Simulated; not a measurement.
## Geometry relaxation of LiCaAlZnSi (part 1 of 2)

System: LiCaAlZnSi (P1, 20 atoms in the cell).
Method: DFT PBE, scalar-relativistic, plane waves, PAW.

The structure was built on a prototype by a generator; it need not be a known phase. The run did not end well. It belongs to a series of runs on one base structure; here: elements placed on the bcc lattice with unlike neighbours, relaxed further on a centred mesh.

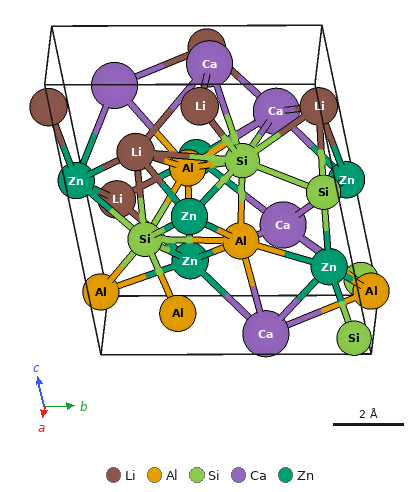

The starting structure (ball-and-stick view of the cell of the calculation, set on other vectors, seen at an oblique angle). An atom can appear more than once, as a periodic image.

**Input**
```yaml
crystal:
  lattice:
    - [-5.7835688647, 4.7060210116, -2.1982219571]
    - [-5.8876114118, -2.1506938452, 5.1607329885]
    - [2.0089331462, 4.0586485836, 4.4093180135]
  atoms:
    - { symbol: Li, position: [0.7339060118, 0.6939978266, 0.2585486807] }
    - { symbol: Li, position: [0.0229077737, 0.8564653859, 0.2805576404] }
    - { symbol: Li, position: [0.8845925626, 0.382518475, 0.8854598911] }
    - { symbol: Li, position: [0.4425004845, 0.9210599651, 0.9904503806] }
    - { symbol: Al, position: [0.6917511795, 0.1291899996, 0.1080004825] }
    - { symbol: Al, position: [0.4189002432, 0.3487743801, 0.3296664241] }
    - { symbol: Al, position: [0.9930720578, 0.1076973176, 0.5755803365] }
    - { symbol: Al, position: [0.5764920115, 0.5646893626, 0.5809205077] }
    - { symbol: Si, position: [0.0494848642, 0.063940573, 0.9762294744] }
    - { symbol: Si, position: [0.0605840479, 0.5721668143, 0.1254359201] }
    - { symbol: Si, position: [0.7734213748, 0.3495647324, 0.3559886674] }
    - { symbol: Si, position: [0.3456804329, 0.6640196126, 0.2465394914] }
    - { symbol: Ca, position: [0.4044886421, 0.9832904978, 0.4276861286] }
    - { symbol: Ca, position: [0.2180291407, 0.7343447228, 0.7607453529] }
    - { symbol: Ca, position: [0.2857432538, 0.2968880264, 0.8371999882] }
    - { symbol: Ca, position: [0.7995429188, 0.8221575448, 0.8039759398] }
    - { symbol: Zn, position: [0.5662935176, 0.5110687335, 0.0011846168] }
    - { symbol: Zn, position: [0.1066419738, 0.2676031688, 0.258960668] }
    - { symbol: Zn, position: [0.993890995, 0.5328247728, 0.5178744514] }
    - { symbol: Zn, position: [0.6452011504, 0.2021984597, 0.6684027877] }
  symmetry: { detect: false }
basis:
  ecutwfc: 420
kpoints:
  mp_grid: { grid: [3, 3, 3] }
hamiltonian:
  xc: pbe
scf:
  occupations: { method: gaussian, width: 0.1 }
  lower_state_search: "off"
output:
  forces: true
  stress: true
  eigenvalues: true
relax:
  adjacent_minimum: "off"
  f_tol: 0.04
  max_steps: 25
  cell: { stress_tol: 0.3 }
```

Launched with:
```bash
dft run input.yaml --threads 4 --pin off --max-ram 9216MiB --backend cpu --events-out ev --progress --plain --runs-dir out
```

**The program's output**
```
Engine: dft, aarch64-unknown-linux-gnu
Pseudopotentials: kind: paw
Pseudopotential: Li, paw, valence charge 3, recommended cutoff 420 eV (normal), Li.paw
Pseudopotential: Al, paw, valence charge 3, recommended cutoff 420 eV (normal), Al.paw
Pseudopotential: Si, paw, valence charge 4, recommended cutoff 420 eV (normal), Si.paw
Pseudopotential: Ca, paw, valence charge 10, recommended cutoff 420 eV (normal), Ca.paw
Pseudopotential: Zn, paw, valence charge 12, recommended cutoff 420 eV (normal), Zn.paw
Functional definition: PBE
  parameter kappa = 0.804
  parameter beta = 0.06672455060314922
  exchange = pbe_x(kappa = kappa, mu = beta*pi^2/3)
  correlation = pbe_c(beta = beta)
Crystal: 20 atoms, lattice volume = 389.977 Å³
Basis set: ecut = 420 eV, 7639 PW (Γ), exchange–correlation on 108×120×90 points (8 copies of the dense FFT grid, shifted against one another)
Bands: 84, of which v1, the nominal top of the filled ones, is band 64 counted from 1 (63 counted from 0)
Symmetry: 1 space group operations
k-points: 14 of 27 (time reversal used)
Non-local potential: Li, projectors of the file, l = 0: 3, l = 1: 2, l = 2: 1
Non-local potential: Al, projectors of the file, l = 0: 2, l = 1: 2, l = 2: 1
Non-local potential: Si, projectors of the file, l = 0: 2, l = 1: 2, l = 2: 2
Non-local potential: Ca, projectors of the file, l = 0: 3, l = 1: 2, l = 2: 2
Non-local potential: Zn, projectors of the file, l = 0: 2, l = 1: 2, l = 2: 3, l = 3: 1
PAW form: soft (Blöchl's): semilocal exchange-correlation on the pseudo side does not see the compensation charge
PAW one-centre angular grid: Li, 110 points (default); XC on 64 Gauss nodes
PAW one-centre angular grid: Al, 110 points (default); XC on 64 Gauss nodes
PAW one-centre angular grid: Si, 110 points (default); XC on 64 Gauss nodes
PAW one-centre angular grid: Ca, 110 points (default); XC on 64 Gauss nodes
PAW one-centre angular grid: Zn, 590 points (default); XC on 64 Gauss nodes
Initial density: superposition of atomic densities (neutral atoms: chi_scale 0, normalization atom), corrected by the library's trained network
Initial wavefunctions: pseudopotential atomic-orbital guess
Functional: x = pbe(κ = 0.804, μ = 0.2195149727645171), c = pbe(β = 0.06672455060314922)
SCF iter   1: F=—  HF=-26057.906779 eV  |F-HF|=—  |Δ(HF+E_count)|=         —  Δρ=2.64e-3  dr2=1.06e-1  ethr=1.77e-3  ⟨swp⟩=9.9  Hψ=6239  notcnv=0  defer=4
preconditioner: auto → Kerker (q_TF=auto, 2.266 Å⁻¹)  [metal: Δε(μ)=0.031 eV  Ē_g=7.346 eV  σ=0.100 eV  W_gap=0.18  n_scr=76 (ndim 8)  ℏωp=17.6 eV  f_vac=0.000  D(μ)=7.84/eV (n_scr^D=40)]
SCF iter   2: F=—  HF=-26057.898181 eV  |F-HF|=—  |Δ(HF+E_count)|=   8.60e-3  Δρ=1.56e-3  dr2=3.86e-2  ethr=8.29e-5  ⟨swp⟩=1.4  Hψ=1371  notcnv=0  defer=4
SCF iter   3: F=—  HF=-26057.894012 eV  |F-HF|=—  |Δ(HF+E_count)|=   4.17e-3  Δρ=1.26e-3  dr2=4.66e-3  ethr=3.02e-5  ⟨swp⟩=2.0  Hψ=1552  notcnv=0  defer=4
SCF iter   4: F=—  HF=-26057.891875 eV  |F-HF|=—  |Δ(HF+E_count)|=   2.14e-3  Δρ=3.37e-4  dr2=8.11e-4  ethr=3.64e-6  ⟨swp⟩=2.0  Hψ=1432  notcnv=0  defer=4
SCF iter   5: F=—  HF=-26057.891731 eV  |F-HF|=—  |Δ(HF+E_count)|=   1.44e-4  Δρ=1.34e-4  dr2=1.65e-4  ethr=6.34e-7  ⟨swp⟩=2.2  Hψ=1532  notcnv=0  defer=4
SCF iter   6: F=—  HF=-26057.891709 eV  |F-HF|=—  |Δ(HF+E_count)|=   2.17e-5  Δρ=3.59e-5  dr2=8.10e-6  ethr=1.29e-7  ⟨swp⟩=2.0  Hψ=1258  notcnv=0  defer=4
SCF iter   7: F=—  HF=-26057.891889 eV  |F-HF|=—  |Δ(HF+E_count)|=   1.80e-4  Δρ=4.79e-5  dr2=5.57e-6  ethr=6.33e-9  ⟨swp⟩=2.0  Hψ=1702  notcnv=0  defer=4
SCF iter   8: F=—  HF=-26057.891886 eV  |F-HF|=—  |Δ(HF+E_count)|=   2.86e-6  Δρ=9.75e-6  dr2=3.87e-7  ethr=4.35e-9  ⟨swp⟩=2.0  Hψ=1535  notcnv=0  defer=4
SCF iter   9: F=-26057.891886 eV  HF=-26057.891886 eV  |F-HF|=1.59e-8  |Δ(HF+E_count)|=   1.01e-7  Δρ=2.21e-6  dr2=2.91e-8  ethr=7.81e-11  ⟨swp⟩=10.9  Hψ=5511  notcnv=0
SCF 1 converged in 9 iterations: F = -26057.891886 eV  dr2 = 2.91e-8
  greatest PAW one-centre occupation: 1.000 electrons in one spin orbital (limit 2), on the Li atom at site 1 (counted from 0), in its partial waves of l = 0
relax step   1: F+E_penalty+E_count = -26057.89188605 eV  Δ(F+E_penalty+E_count) = +0.000e0 eV  max|allowed force component| = 3.378e-1 eV/Å  Δτ_max = 0.0000 Å  P = +0.099 GPa  Ω = 389.977 Å³  (9 SCF iters, dr2 threshold 1.00e-7 eV, accepted)
Crystal: 20 atoms, lattice volume = 390.712 Å³
Basis set: ecut = 420 eV, 7641 PW (Γ), exchange–correlation on 108×120×90 points (8 copies of the dense FFT grid, shifted against one another)
Initial density: handed on by an earlier stage of this run
Initial wavefunctions: those handed on with the density
iter 1 solved again at ethr=4.51e-5 eV; its pass at ethr=3.10e-3 eV (dr2=5.77e-2 eV) is discarded
SCF iter   1: F=—  HF=-26057.941403 eV  |F-HF|=—  |Δ(HF+E_count)|=         —  Δρ=1.89e-3  dr2=5.02e-2  ethr=4.51e-5  ⟨swp⟩=1.1  Hψ=5844  notcnv=0
preconditioner: auto → Kerker (q_TF=auto, 2.265 Å⁻¹)  [metal: Δε(μ)=0.047 eV  Ē_g=7.361 eV  σ=0.100 eV  W_gap=0.26  n_scr=78 (ndim 8)  ℏωp=17.6 eV  f_vac=0.000  D(μ)=8.01/eV (n_scr^D=46)]
SCF iter   2: F=—  HF=-26057.935425 eV  |F-HF|=—  |Δ(HF+E_count)|=   5.98e-3  Δρ=1.11e-3  dr2=1.77e-2  ethr=3.93e-5  ⟨swp⟩=1.0  Hψ=1176  notcnv=0
SCF iter   3: F=—  HF=-26057.932672 eV  |F-HF|=—  |Δ(HF+E_count)|=   2.75e-3  Δρ=5.95e-4  dr2=1.23e-3  ethr=1.38e-5  ⟨swp⟩=2.0  Hψ=1719  notcnv=0
SCF iter   4: F=—  HF=-26057.932335 eV  |F-HF|=—  |Δ(HF+E_count)|=   3.37e-4  Δρ=2.19e-4  dr2=2.22e-4  ethr=9.61e-7  ⟨swp⟩=2.0  Hψ=1607  notcnv=0
SCF iter   5: F=—  HF=-26057.932286 eV  |F-HF|=—  |Δ(HF+E_count)|=   4.91e-5  Δρ=7.32e-5  dr2=3.11e-5  ethr=1.74e-7  ⟨swp⟩=2.5  Hψ=1943  notcnv=0
SCF iter   6: F=—  HF=-26057.932284 eV  |F-HF|=—  |Δ(HF+E_count)|=   2.64e-6  Δρ=1.86e-5  dr2=2.14e-6  ethr=2.43e-8  ⟨swp⟩=2.6  Hψ=1914  notcnv=0
SCF iter   7: F=-26057.932282 eV  HF=-26057.932284 eV  |F-HF|=2.17e-6  |Δ(HF+E_count)|=   4.68e-7  Δρ=2.14e-5  dr2=1.17e-6  ethr=1.56e-9  ⟨swp⟩=9.5  Hψ=5738  notcnv=0
SCF 2 converged in 7 iterations: F = -26057.932282 eV  dr2 = 1.17e-6
[... from here on the iterations of each SCF are left out, up to the last one ...]
relax step   2: F+E_penalty+E_count = -26057.93228183 eV  Δ(F+E_penalty+E_count) = -4.040e-2 eV  max|allowed force component| = 1.759e-1 eV/Å  Δτ_max = 0.0529 Å  P = -0.011 GPa  Ω = 390.712 Å³  energy of the carried Pulay correction = -1.416e-4 eV  (7 SCF iters, dr2 threshold 2.00e-6 eV, accepted)
Crystal: 20 atoms, lattice volume = 390.652 Å³
Basis set: ecut = 420 eV, 7651 PW (Γ), exchange–correlation on 108×120×90 points (8 copies of the dense FFT grid, shifted against one another)
preconditioner: auto → Kerker (q_TF=auto, 2.265 Å⁻¹)  [metal: Δε(μ)=0.012 eV  Ē_g=7.358 eV  σ=0.100 eV  W_gap=0.07  n_scr=80 (ndim 8)  ℏωp=17.6 eV  f_vac=0.000  D(μ)=7.93/eV (n_scr^D=46)]
SCF 3 converged in 6 iterations: F = -26057.956682 eV  dr2 = 1.34e-6
relax step   3: F+E_penalty+E_count = -26057.95668169 eV  Δ(F+E_penalty+E_count) = -2.440e-2 eV  max|allowed force component| = 8.473e-2 eV/Å  Δτ_max = 0.0459 Å  P = +0.009 GPa  Ω = 390.652 Å³  energy of the carried Pulay correction = -1.302e-4 eV  (6 SCF iters, dr2 threshold 1.93e-6 eV, accepted)
Crystal: 20 atoms, lattice volume = 390.537 Å³
Basis set: ecut = 420 eV, 7645 PW (Γ), exchange–correlation on 108×120×90 points (8 copies of the dense FFT grid, shifted against one another)
preconditioner: auto → Kerker (q_TF=auto, 2.265 Å⁻¹)  [metal: Δε(μ)=0.040 eV  Ē_g=7.342 eV  σ=0.100 eV  W_gap=0.22  n_scr=80 (ndim 8)  ℏωp=17.6 eV  f_vac=0.000  D(μ)=8.95/eV (n_scr^D=58)]
SCF 4 converged in 9 iterations: F = -26058.051174 eV  dr2 = 1.69e-7
relax step   4: F+E_penalty+E_count = -26058.05117427 eV  Δ(F+E_penalty+E_count) = -9.449e-2 eV  max|allowed force component| = 1.434e-1 eV/Å  Δτ_max = 0.2000 Å  P = -0.074 GPa  Ω = 390.537 Å³  energy of the carried Pulay correction = -1.080e-4 eV  (9 SCF iters, dr2 threshold 4.49e-7 eV, accepted)
Crystal: 20 atoms, lattice volume = 390.367 Å³
preconditioner: auto → Kerker (q_TF=auto, 2.266 Å⁻¹)  [metal: Δε(μ)=0.063 eV  Ē_g=7.376 eV  σ=0.100 eV  W_gap=0.32  n_scr=80 (ndim 8)  ℏωp=17.6 eV  f_vac=0.000  D(μ)=7.56/eV (n_scr^D=38)]
SCF 5 converged in 8 iterations: F = -26058.172499 eV  dr2 = 1.01e-6
relax step   5: F+E_penalty+E_count = -26058.17249902 eV  Δ(F+E_penalty+E_count) = -1.213e-1 eV  max|allowed force component| = 3.428e-1 eV/Å  Δτ_max = 0.1961 Å  P = +0.130 GPa  Ω = 390.367 Å³  energy of the carried Pulay correction = -7.522e-5 eV  (8 SCF iters, dr2 threshold 1.29e-6 eV, accepted)
Crystal: 20 atoms, lattice volume = 390.922 Å³
preconditioner: auto → Kerker (q_TF=auto, 2.265 Å⁻¹)  [metal: Δε(μ)=0.030 eV  Ē_g=7.410 eV  σ=0.100 eV  W_gap=0.17  n_scr=80 (ndim 8)  ℏωp=17.6 eV  f_vac=0.000  D(μ)=6.45/eV (n_scr^D=34)]
SCF 6 converged in 8 iterations: F = -26058.289596 eV  dr2 = 8.70e-7
relax step   6: F+E_penalty+E_count = -26058.28959560 eV  Δ(F+E_penalty+E_count) = -1.171e-1 eV  max|allowed force component| = 2.802e-1 eV/Å  Δτ_max = 0.1940 Å  P = +0.098 GPa  Ω = 390.922 Å³  energy of the carried Pulay correction = -1.820e-4 eV  (8 SCF iters, dr2 threshold 2.00e-6 eV, accepted)
Crystal: 20 atoms, lattice volume = 391.817 Å³
Basis set: ecut = 420 eV, 7661 PW (Γ), exchange–correlation on 108×120×90 points (8 copies of the dense FFT grid, shifted against one another)
preconditioner: auto → Kerker (q_TF=auto, 2.264 Å⁻¹)  [metal: Δε(μ)=0.041 eV  Ē_g=7.409 eV  σ=0.100 eV  W_gap=0.23  n_scr=82 (ndim 8)  ℏωp=17.6 eV  f_vac=0.000  D(μ)=5.56/eV (n_scr^D=26)]
SCF 7 converged in 9 iterations: F = -26058.462612 eV  dr2 = 1.22e-7
relax step   7: F+E_penalty+E_count = -26058.46261218 eV  Δ(F+E_penalty+E_count) = -1.730e-1 eV  max|allowed force component| = 2.277e-1 eV/Å  Δτ_max = 0.2000 Å  P = +0.084 GPa  Ω = 391.817 Å³  energy of the carried Pulay correction = -3.542e-4 eV  (9 SCF iters, dr2 threshold 2.00e-6 eV, accepted)
Crystal: 20 atoms, lattice volume = 392.885 Å³
Basis set: ecut = 420 eV, 7673 PW (Γ), exchange–correlation on 108×120×90 points (8 copies of the dense FFT grid, shifted against one another)
preconditioner: auto → Kerker (q_TF=auto, 2.263 Å⁻¹)  [metal: Δε(μ)=0.042 eV  Ē_g=7.390 eV  σ=0.100 eV  W_gap=0.22  n_scr=80 (ndim 8)  ℏωp=17.6 eV  f_vac=0.000  D(μ)=6.16/eV (n_scr^D=34)]
SCF 8 converged in 8 iterations: F = -26058.539696 eV  dr2 = 1.15e-6
relax step   8: F+E_penalty+E_count = -26058.53969637 eV  Δ(F+E_penalty+E_count) = -7.708e-2 eV  max|allowed force component| = 1.919e-1 eV/Å  Δτ_max = 0.2000 Å  P = +0.062 GPa  Ω = 392.885 Å³  energy of the carried Pulay correction = -5.590e-4 eV  (8 SCF iters, dr2 threshold 2.00e-6 eV, accepted)
Crystal: 20 atoms, lattice volume = 393.460 Å³
Basis set: ecut = 420 eV, 7671 PW (Γ), exchange–correlation on 108×120×90 points (8 copies of the dense FFT grid, shifted against one another)
preconditioner: auto → Kerker (q_TF=auto, 2.263 Å⁻¹)  [metal: Δε(μ)=0.049 eV  Ē_g=7.382 eV  σ=0.100 eV  W_gap=0.26  n_scr=80 (ndim 8)  ℏωp=17.6 eV  f_vac=0.000  D(μ)=7.08/eV (n_scr^D=38)]
SCF 9 converged in 8 iterations: F = -26058.568658 eV  dr2 = 1.71e-6
relax step   9: F+E_penalty+E_count = -26058.56865795 eV  Δ(F+E_penalty+E_count) = -2.896e-2 eV  max|allowed force component| = 1.630e-1 eV/Å  Δτ_max = 0.1344 Å  P = -0.069 GPa  Ω = 393.460 Å³  energy of the carried Pulay correction = -6.691e-4 eV  (8 SCF iters, dr2 threshold 2.00e-6 eV, accepted)
Crystal: 20 atoms, lattice volume = 392.416 Å³
preconditioner: auto → Kerker (q_TF=auto, 2.264 Å⁻¹)  [metal: Δε(μ)=0.019 eV  Ē_g=7.389 eV  σ=0.100 eV  W_gap=0.11  n_scr=78 (ndim 8)  ℏωp=17.6 eV  f_vac=0.000  D(μ)=7.59/eV (n_scr^D=38)]
SCF 10 converged in 9 iterations: F = -26058.640717 eV  dr2 = 1.00e-7
relax step  10: F+E_penalty+E_count = -26058.64071707 eV  Δ(F+E_penalty+E_count) = -7.206e-2 eV  max|allowed force component| = 1.458e-1 eV/Å  Δτ_max = 0.2000 Å  P = +0.016 GPa  Ω = 392.416 Å³  energy of the carried Pulay correction = -4.691e-4 eV  (9 SCF iters, dr2 threshold 1.66e-6 eV, accepted)
Crystal: 20 atoms, lattice volume = 391.910 Å³
Basis set: ecut = 420 eV, 7663 PW (Γ), exchange–correlation on 108×120×90 points (8 copies of the dense FFT grid, shifted against one another)
preconditioner: auto → Kerker (q_TF=auto, 2.264 Å⁻¹)  [metal: Δε(μ)=0.006 eV  Ē_g=7.403 eV  σ=0.100 eV  W_gap=0.03  n_scr=78 (ndim 8)  ℏωp=17.6 eV  f_vac=0.000  D(μ)=7.35/eV (n_scr^D=38)]
SCF 11 converged in 9 iterations: F = -26058.657409 eV  dr2 = 5.78e-8
relax step  11: F+E_penalty+E_count = -26058.65740904 eV  Δ(F+E_penalty+E_count) = -1.669e-2 eV  max|allowed force component| = 5.004e-1 eV/Å  Δτ_max = 0.1952 Å  P = +0.238 GPa  Ω = 391.910 Å³  energy of the carried Pulay correction = -3.721e-4 eV  (9 SCF iters, dr2 threshold 1.33e-6 eV, accepted)
Crystal: 20 atoms, lattice volume = 394.273 Å³
Basis set: ecut = 420 eV, 7683 PW (Γ), exchange–correlation on 108×120×90 points (8 copies of the dense FFT grid, shifted against one another)
iter 1 solved again at ethr=1.47e-4 eV; its pass at ethr=3.10e-3 eV (dr2=1.89e-1 eV) is discarded
SCF iter   1: F=—  HF=-26058.799026 eV  |F-HF|=—  |Δ(HF+E_count)|=         —  Δρ=5.56e-3  dr2=1.84e-1  ethr=1.47e-4  ⟨swp⟩=2.1  Hψ=7702  notcnv=0
preconditioner: auto → Kerker (q_TF=auto, 2.262 Å⁻¹)  [metal: Δε(μ)=0.069 eV  Ē_g=7.392 eV  σ=0.100 eV  W_gap=0.37  n_scr=80 (ndim 8)  ℏωp=17.5 eV  f_vac=0.000  D(μ)=7.58/eV (n_scr^D=38)]
SCF iter   2: F=—  HF=-26058.766125 eV  |F-HF|=—  |Δ(HF+E_count)|=   3.29e-2  Δρ=3.07e-3  dr2=6.89e-2  ethr=1.44e-4  ⟨swp⟩=2.0  Hψ=1275  notcnv=0
SCF iter   3: F=—  HF=-26058.761243 eV  |F-HF|=—  |Δ(HF+E_count)|=   4.88e-3  Δρ=2.47e-3  dr2=1.58e-2  ethr=5.38e-5  ⟨swp⟩=3.1  Hψ=2373  notcnv=0
SCF iter   4: F=—  HF=-26058.751596 eV  |F-HF|=—  |Δ(HF+E_count)|=   9.65e-3  Δρ=6.05e-4  dr2=1.75e-3  ethr=1.23e-5  ⟨swp⟩=3.0  Hψ=2089  notcnv=0
SCF iter   5: F=—  HF=-26058.751555 eV  |F-HF|=—  |Δ(HF+E_count)|=   4.17e-5  Δρ=2.41e-4  dr2=3.20e-4  ethr=1.37e-6  ⟨swp⟩=2.0  Hψ=2019  notcnv=0
SCF iter   6: F=—  HF=-26058.751459 eV  |F-HF|=—  |Δ(HF+E_count)|=   9.53e-5  Δρ=1.01e-4  dr2=4.30e-5  ethr=2.50e-7  ⟨swp⟩=3.4  Hψ=2135  notcnv=0
SCF iter   7: F=—  HF=-26058.751460 eV  |F-HF|=—  |Δ(HF+E_count)|=   9.12e-7  Δρ=8.16e-5  dr2=2.23e-5  ethr=3.36e-8  ⟨swp⟩=3.0  Hψ=1954  notcnv=0
SCF iter   8: F=—  HF=-26058.751455 eV  |F-HF|=—  |Δ(HF+E_count)|=   5.29e-6  Δρ=2.37e-5  dr2=3.56e-6  ethr=1.74e-8  ⟨swp⟩=3.9  Hψ=2216  notcnv=0
SCF iter   9: F=-26058.751454 eV  HF=-26058.751454 eV  |F-HF|=2.06e-7  |Δ(HF+E_count)|=   4.99e-7  Δρ=8.78e-6  dr2=4.97e-7  ethr=1.56e-9  ⟨swp⟩=13.2  Hψ=7612  notcnv=0
SCF 12 converged in 9 iterations: F = -26058.751454 eV  dr2 = 4.97e-7
relax step  12: F+E_penalty+E_count = -26058.75145421 eV  Δ(F+E_penalty+E_count) = -9.405e-2 eV  max|allowed force component| = 2.265e-1 eV/Å  Δτ_max = 0.2000 Å  P = -0.035 GPa  Ω = 394.273 Å³  energy of the carried Pulay correction = -8.243e-4 eV  (9 SCF iters, dr2 threshold 2.00e-6 eV, accepted)
Crystal: 20 atoms, lattice volume = 395.604 Å³
Basis set: ecut = 420 eV, 7707 PW (Γ), exchange–correlation on 108×120×90 points (8 copies of the dense FFT grid, shifted against one another)
iter 1 solved again at ethr=1.53e-4 eV; its pass at ethr=3.10e-3 eV (dr2=1.96e-1 eV) is discarded
SCF iter   1: F=—  HF=-26058.868472 eV  |F-HF|=—  |Δ(HF+E_count)|=         —  Δρ=5.04e-3  dr2=1.93e-1  ethr=1.53e-4  ⟨swp⟩=2.4  Hψ=7692  notcnv=0
preconditioner: auto → Kerker (q_TF=auto, 2.261 Å⁻¹)  [metal: Δε(μ)=0.028 eV  Ē_g=7.389 eV  σ=0.100 eV  W_gap=0.16  n_scr=78 (ndim 8)  ℏωp=17.5 eV  f_vac=0.000  D(μ)=7.52/eV (n_scr^D=38)]
SCF iter   2: F=—  HF=-26058.839185 eV  |F-HF|=—  |Δ(HF+E_count)|=   2.93e-2  Δρ=2.93e-3  dr2=7.96e-2  ethr=1.51e-4  ⟨swp⟩=1.0  Hψ=1176  notcnv=0
SCF iter   3: F=—  HF=-26058.830654 eV  |F-HF|=—  |Δ(HF+E_count)|=   8.53e-3  Δρ=1.61e-3  dr2=6.80e-3  ethr=6.22e-5  ⟨swp⟩=2.9  Hψ=2249  notcnv=0
SCF iter   4: F=—  HF=-26058.826524 eV  |F-HF|=—  |Δ(HF+E_count)|=   4.13e-3  Δρ=7.26e-4  dr2=2.04e-3  ethr=5.31e-6  ⟨swp⟩=3.0  Hψ=2063  notcnv=0
SCF iter   5: F=—  HF=-26058.826201 eV  |F-HF|=—  |Δ(HF+E_count)|=   3.23e-4  Δρ=2.83e-4  dr2=7.36e-4  ethr=1.59e-6  ⟨swp⟩=2.1  Hψ=2121  notcnv=0
SCF iter   6: F=—  HF=-26058.826061 eV  |F-HF|=—  |Δ(HF+E_count)|=   1.41e-4  Δρ=1.07e-4  dr2=8.85e-5  ethr=5.75e-7  ⟨swp⟩=2.1  Hψ=1692  notcnv=0
```

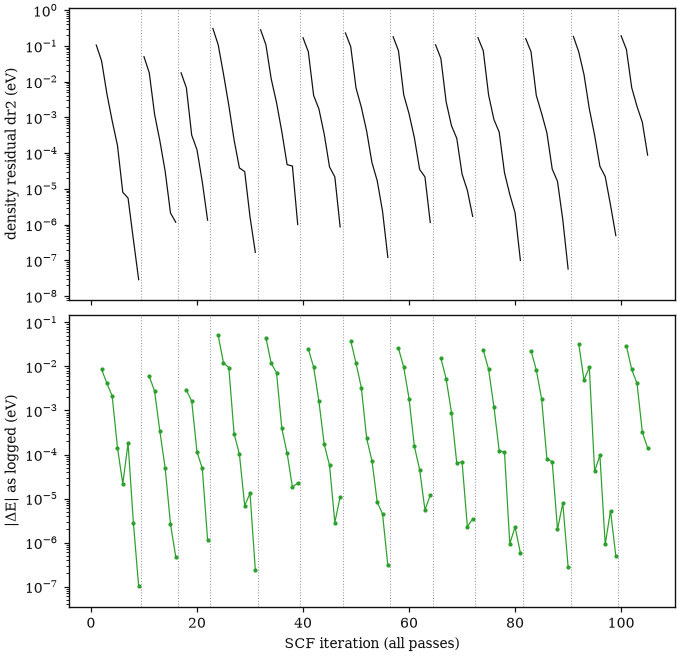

Convergence of the self-consistent field: density residual dr2 and size of the energy change against the SCF iteration. Dotted lines part the SCF passes that the log prints in full.

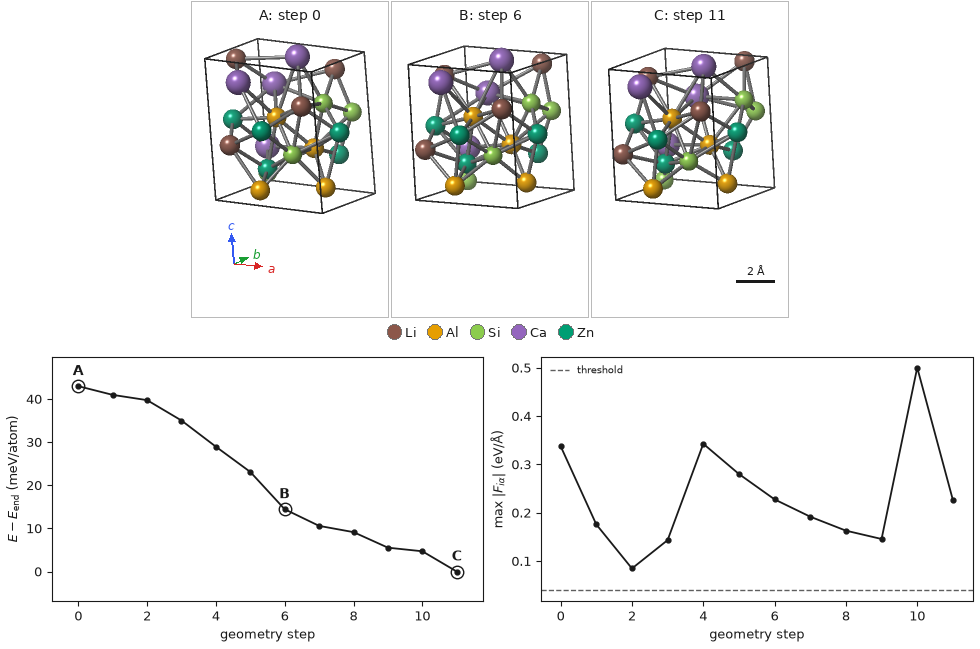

Frames of the relaxation (ball-and-stick view of the cell of the calculation, set on other vectors, seen slightly off an axis) above the curves, on which the letters mark them (the first geometry is step 0 here and step 1 in the log).

Timing: the PBE cell relaxation behind this (20 atoms in its input) was stopped at its time limit after 4.2 min of wall time on 4 threads of Arm Neoverse V2, with a peak memory of 1.3 GiB. The host was shared with other jobs. The program was a development build.
